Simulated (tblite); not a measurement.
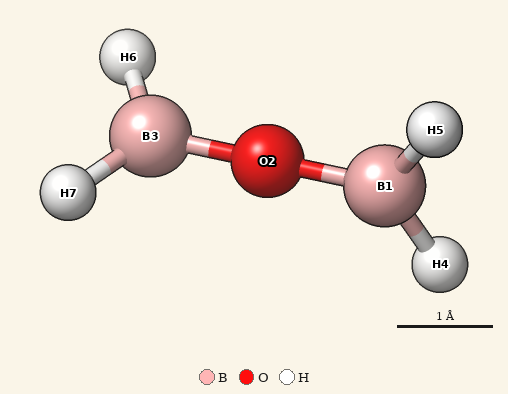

The input geometry (ball-and-stick view, seen at a tilt; atoms are numbered from 1 in the order of the input). Bond lengths as drawn: B–H 1.18 Å and B–O 1.29 Å.

## Frequency calculation of B2H4O

System: B2H4O (boranyloxyborane), SMILES BOB.
Method: GFN2-xTB harmonic vibrations, gas phase (tblite 0.8.0).

**Input**
```
{"job": {"kind": "ir", "xc": "GFN2-xTB", "basis": "xTB"}, "charge": 0, "multiplicity": 1}
B      1.199406    -0.203880    -0.323649
O      0.001083     0.001494     0.120877
B     -1.197445     0.206750     0.565077
H      1.391326    -1.074123    -1.097477
H      2.083905     0.481584     0.051530
H     -1.911415     0.949633    -0.010523
H     -1.560193    -0.351650     1.539601
```

The first line tells a small driver script what to run in tblite; the rest is the geometry in Å.

Command:
```bash
OMP_NUM_THREADS=1 python <driver script> task.json out
```

**Output**
```
mode    cm-1     km/mol
  1     229.3      0.41
  2     229.4      0.41
  3     565.1      0.00
  4     881.3    115.43
  5     881.5    115.44
  6     950.9     34.51
  7     950.9     34.45
  8     998.6      0.00
  9    1194.4     87.50
 10    1261.5      0.00
 11    1644.9    177.68
 12    2536.4    300.19
 13    2543.8      0.51
 14    2547.5    178.66
 15    2547.8    178.85
ZPE 119.406  H(298)-E 133.228  G(298)-E 57.960 kJ/mol  S 252.45 J/(mol K)
```

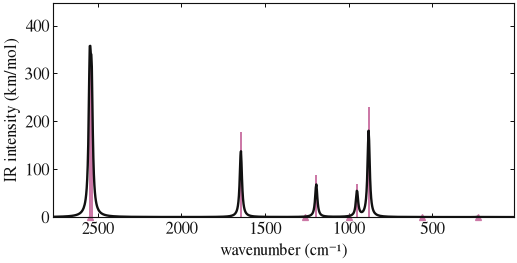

Harmonic infrared spectrum, unscaled: sticks (degenerate modes added up, dark ones marked on the axis) with a Lorentzian envelope of 16 cm⁻¹ full width, scaled to the tallest stick. 15 modes from 229 to 2548 cm⁻¹, none imaginary. The strongest line is at 2548 cm⁻¹ (358 km/mol). All modes, in cm⁻¹ (km/mol): 229 (0.4), 229 (0.4), 565 (0.0), 881 (115), 882 (115), 951 (35), 951 (34), 999 (0.0), 1194 (88), 1262 (0.0), 1645 (178), 2536 (300), 2544 (0.5), 2548 (179), 2548 (179).

**Summary**

- outcome: converged
- total energy: −235.7472 eV
- zero-point energy: 28.5390 kcal/mol
- hardware: 1 CPU thread, shared host
- peak memory: 0.19 GiB

Time and hardware: the GFN2-xTB harmonic vibrations run behind this (7 atoms in its input) took 0.13 s on one thread of Arm Neoverse V1. The machine was shared, so the time is rough.
